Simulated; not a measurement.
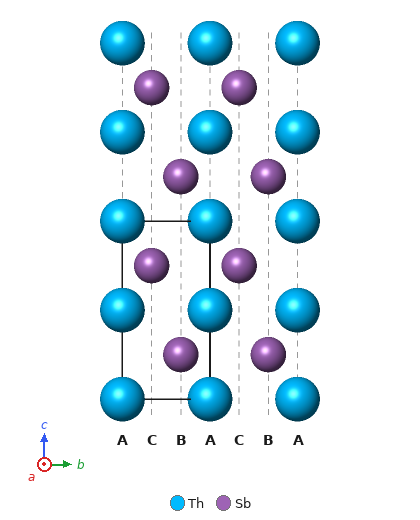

Projection along an edge of the hexagonal mesh, stacking direction c upwards. The dashed lines mark the three columns A (0, 0), B (1/3, 2/3) and C (2/3, 1/3). The sequence starts with the first layer at or above the cell's origin.

System ThSb; source of the atomic positions: the geometry relaxed at fixed volume with DFT PBEsol, scalar-relativistic, plane waves, PAW; the starting structure was generated, so it need not be a known form of this composition.

### Give the sequence of layers in one repeat, with element and column.

Th(A) – Sb(B) – Th(A) – Sb(C) (four layers in 7.71 Å).

### How are the Sb layers alone stacked?

Sb layers alone: BC, the hexagonal close-packed type.

### Which positions between or in the Sb layers do the other atoms fill?

Th: two octahedral sites, counted in one hexagonal cell.

Time and hardware: the PBEsol fixed-volume relaxation behind this (4 atoms in its input) needed 12 s of wall time on 4 threads (processor not recorded). The program was a development build.
